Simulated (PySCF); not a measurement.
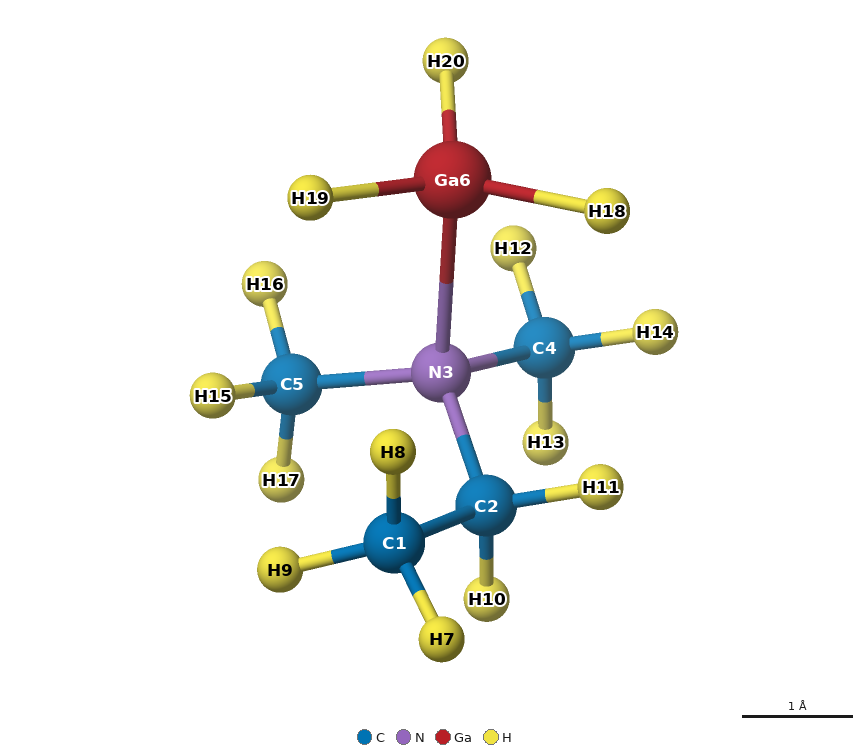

The computed structure is the end point of a PBE0-D3(BJ)/def2-SVP optimisation. No frequency run is at hand to confirm it as a minimum.

Which atoms are bonded, and how long are the bonds? Leave out bonds to hydrogen.

| bond | length (Å) |
| --- | --- |
| C1–C2 | 1.514 |
| C2–N3 | 1.478 |
| N3–C4 | 1.465 |
| N3–C5 | 1.464 |
| N3–Ga6 | 2.161 |

The PBE0-D3(BJ)/def2-SVP geometry optimisation behind this (20 atoms in its input) needed 2.9 min (wall time) on one thread (processor not recorded).
